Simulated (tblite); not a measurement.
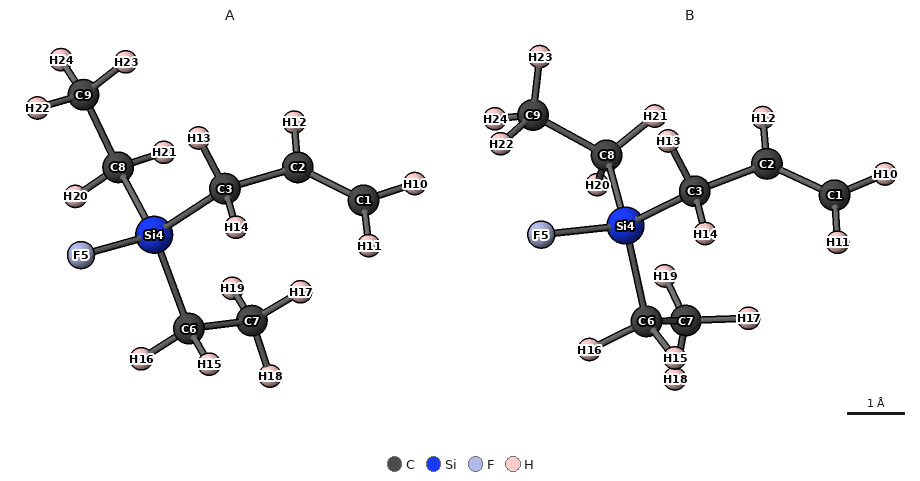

Two geometries of C7H15FSi, drawn at one scale. One is the start of a relaxation, the other its converged end. A ball-and-stick model, seen at a tilt.

Computed with tblite, GFN2-xTB geometry optimisation, gas phase. 

### Which one is relaxed?

Structure A is the relaxed one. H24 moves most after the best rigid fit: 1.18 Å. Largest moves by element: H 1.18 Å, C 0.55 Å, F 0.37 Å, Si 0.26 Å. Near-neighbour distances that change, for instance: Si4–F5 1.713 → 1.636 Å, C3–Si4 1.854 → 1.912 Å, Si4–C8 1.859 → 1.905 Å, C6–H16 1.136 → 1.091 Å. Among the angles between lasting bonds that change: C6–C7–H18 104.4° → 110.6°, Si4–C8–C9 108.4° → 113.5°, C7–C6–H15 113.7° → 108.8°. Among other motions, groups turn about C8–C9 by about 45°, Si4–C8 by about 40°, Si4–C6 by about 20°. After 185 geometry steps the energy has fallen by 82.4 kJ/mol.

Time and hardware: the GFN2-xTB geometry optimisation behind this (24 atoms in its input) took 3 s of wall time on one thread of Arm Neoverse N1, with a peak memory of 0.18 GiB. The host was shared with other jobs.
